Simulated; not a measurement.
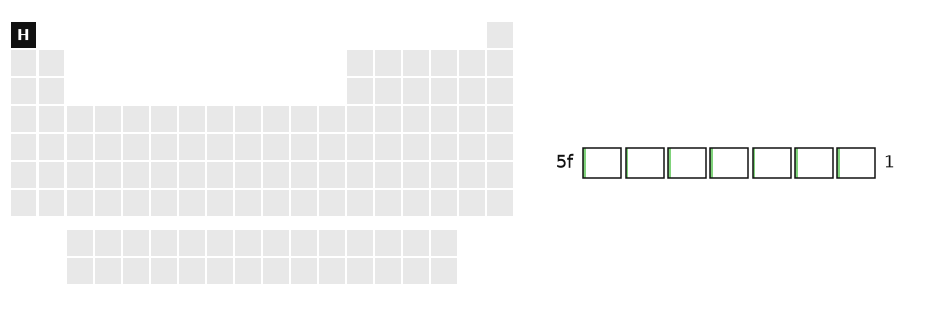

*Left, the place of hydrogen in the periodic table; right, the outer shells as the input fills them: a box for each of the 2l + 1 orbitals, shaded by the share of the shell that is filled, with the electron count at the right.*

Run report: H, atomic calculation

H, configuration 5f1. Level asked for: non-relativistic Kohn-Sham, TPSS, spin-polarised, spherical densities, point nucleus (a radial solver).

**Input**
```
Z 1
configuration 5f1
relativity non-relativistic
functional tpss,tpss
spin polarised
nucleus point
```

Energies in input and log are in hartree, lengths in bohr.

Hardware: 1 CPU thread, shared host.

**The program's output**
```
5f      1   1.0000          -0.01445603
Etot -0.02377100508530715
Ekin 0.021985756955149052
Encl -0.04089961677547435
Eh 0.015024449905563512
Exc -0.019881595170545364
err 0.002116680070845754
it 170
```

**Outcome**

| quantity | value |
| --- | --- |
| outcome | not converged |
| total energy | −0.023771 hartree |
| kinetic energy | 0.021986 hartree |
| electron–nucleus energy | −0.040900 hartree |
| Hartree energy | 0.015024 hartree |
| exchange–correlation energy | −0.019882 hartree |
| SCF iterations | 170 |

**Diagnosis**

The run did not meet its convergence test in 170 iterations, so its last values are not results. This is an excited configuration.

Run time: the run behind this lasted 0.47 s of wall time on one thread (processor not recorded).
